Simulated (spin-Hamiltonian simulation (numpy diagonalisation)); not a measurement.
# Cu²⁺: resonance fields against angle

Each point is a computed resonance of Cu²⁺ in a compressed octahedron at 9.5 GHz for one direction of the field in the xy plane. Spin S = 1/2; g = 2.2738, 2.2884 and 2.0263 along x, y and z; A(⁶³Cu) = −114, −59.0 and 304 MHz along x, y and z.

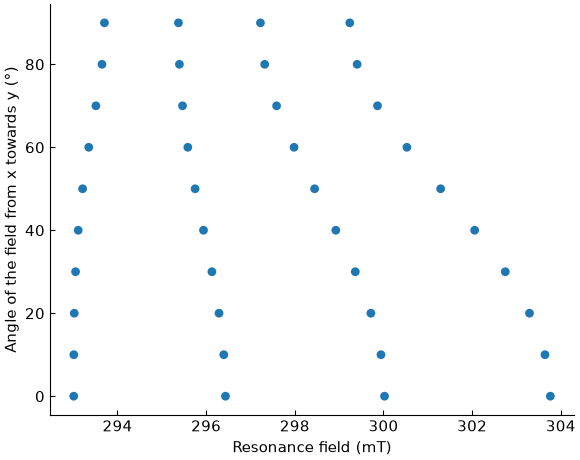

The ⁶³Cu nucleus, with spin 3/2, splits the resonance into four. With the field along x the lines run from 293.0 to 303.8 mT, so |A| = g μ_B ΔB/h = 114 MHz for a mean step of 3.58 mT. With the field along y the lines run from 293.7 to 299.2 mT, so |A| = g μ_B ΔB/h = 59.1 MHz for a mean step of 1.84 mT.
